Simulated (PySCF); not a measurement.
```yaml
atoms:
  - { symbol: Ru, position_ang: [0.6880, 1.0275, 0.5464] }
  - { symbol: C, position_ang: [-0.4924, -0.0269, 2.1635] }
  - { symbol: C, position_ang: [-0.7788, 1.3661, 2.2186] }
  - { symbol: C, position_ang: [0.4345, 2.0594, 2.5420] }
  - { symbol: C, position_ang: [1.4658, 1.0940, 2.6636] }
  - { symbol: C, position_ang: [0.8995, -0.1997, 2.4197] }
  - { symbol: H, position_ang: [-1.2144, -0.8220, 1.9843] }
  - { symbol: H, position_ang: [-1.7563, 1.8232, 2.0751] }
  - { symbol: H, position_ang: [0.5398, 3.1342, 2.6778] }
  - { symbol: H, position_ang: [2.5078, 1.2967, 2.9058] }
  - { symbol: H, position_ang: [1.4282, -1.1502, 2.4615] }
  - { symbol: C, position_ang: [2.2484, 0.7327, -0.4024] }
  - { symbol: O, position_ang: [3.2353, 0.5492, -0.9661] }
  - { symbol: C, position_ang: [0.1416, 2.2907, -0.6898] }
  - { symbol: O, position_ang: [-0.2149, 3.0924, -1.4352] }
  - { symbol: Sn, position_ang: [-0.3772, -0.7138, -1.1375] }
  - { symbol: C, position_ang: [0.2742, -0.4267, -3.1776] }
  - { symbol: C, position_ang: [0.1669, -2.7193, -0.5286] }
  - { symbol: C, position_ang: [-2.5363, -0.5463, -1.1005] }
  - { symbol: H, position_ang: [-0.1828, -1.1820, -3.8339] }
  - { symbol: H, position_ang: [1.3683, -0.5148, -3.2436] }
  - { symbol: H, position_ang: [-0.0193, 0.5726, -3.5306] }
  - { symbol: H, position_ang: [1.2612, -2.8274, -0.5331] }
  - { symbol: H, position_ang: [-0.2023, -2.9315, 0.4856] }
  - { symbol: H, position_ang: [-0.2643, -3.4593, -1.2196] }
  - { symbol: H, position_ang: [-2.9274, -0.7356, -0.0901] }
  - { symbol: H, position_ang: [-2.8357, 0.4664, -1.4075] }
  - { symbol: H, position_ang: [-2.9874, -1.2726, -1.7931] }
```

Geometry: PBE0-D3(BJ)/def2-SVP; core potentials replace the inner electrons of Ru and Sn.

Level of theory: PBE0/def2-SVPD, SCF density, gas phase, scalar-relativistic core potentials on the heavy atoms (PySCF 2.14.0).

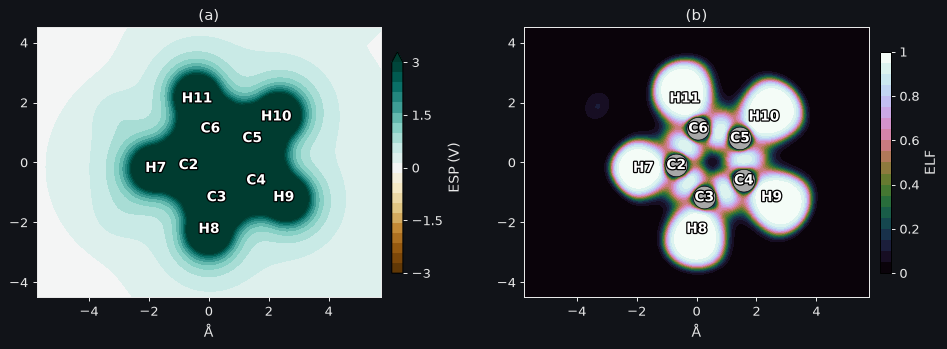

C10H14O2RuSn (SMILES [CH3][Sn]([CH3])([CH3])[Ru+]1234(<-[C-]#[O+])(<-[C-]#[O+])<-[cH]5[cH]->1[cH]->2[cH-]->3[cH]->45). (a) electrostatic potential; (b) ELF on the plane of atoms C5, C6 and H11. Grey discs cover the atomic cores in the ELF map.

### Describe what can be read from this map.

- Atoms in the plane: C and H.
- C–C (1.42 Å): the ELF peaks at about 0.95 between the atoms, as expected for localised, covalent bonding.
- C–H (1.09 Å): the ELF climbs to about 1 towards the hydrogen, as it does in any bond to H; an ordinary covalent bond to hydrogen.
- The potential has no marked negative region in this plane.

Timing: the TDDFT PBE0/def2-SVPD run behind this (28 atoms in its input) took 4.2 min (wall time) on 2 threads of Intel Xeon Platinum 8375C, with a peak memory of 3.5 GiB. The host was shared, so the time is rough.
